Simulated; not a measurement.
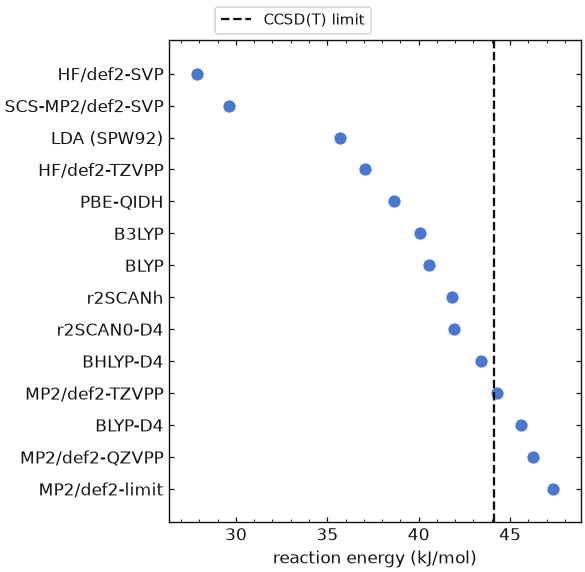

Electronic reaction energy of CH₅AlOSi ([AlH2][CH]1O[SiH2]1) + CH₈NPSSi (C[SiH2]NPS) → CH₉AlNPSi (C[SiH2]N[PH][AlH2]) + CH₄OSSi (SC1O[SiH2]1) (SMILES in brackets) at several levels (functionals in def2-TZVPP unless a basis is named), isolated molecules at PBE0-D4 triple-zeta geometries, minima by their frequencies, no zero-point or thermal terms. The line is frozen-core CCSD(T) at the basis limit (MP2 extrapolated from triple and quadruple zeta, plus CCSD(T) less MP2 in a smaller set). PBE-QIDH holds a correlation term that converges slowly with the basis, so part of the distance to the limit is basis error. No dispersion term is added to PBE-QIDH, B3LYP, BLYP and r2SCANh. The distance of HF/def2-SVP, SCS-MP2/def2-SVP, MP2/def2-TZVPP and MP2/def2-QZVPP to the limit includes basis error.

**Which level comes closest to the line (CCSD(T) limit), and which misses most?**

Closest MP2/def2-TZVPP (44.3 kJ/mol), against 44.1 kJ/mol; farthest HF/def2-SVP (27.9 kJ/mol).

**What do zero-point energy and temperature add?**

Zero-point change −0.8 kJ/mol; at 298.15 K and 1 bar the CCSD(T) limit plus thermal terms gives an enthalpy of reaction of 43.9 and a free energy of 41.3 kJ/mol (harmonic PBE0-D4 modes, ideal gas).

Note: one conformer of each flexible molecule.
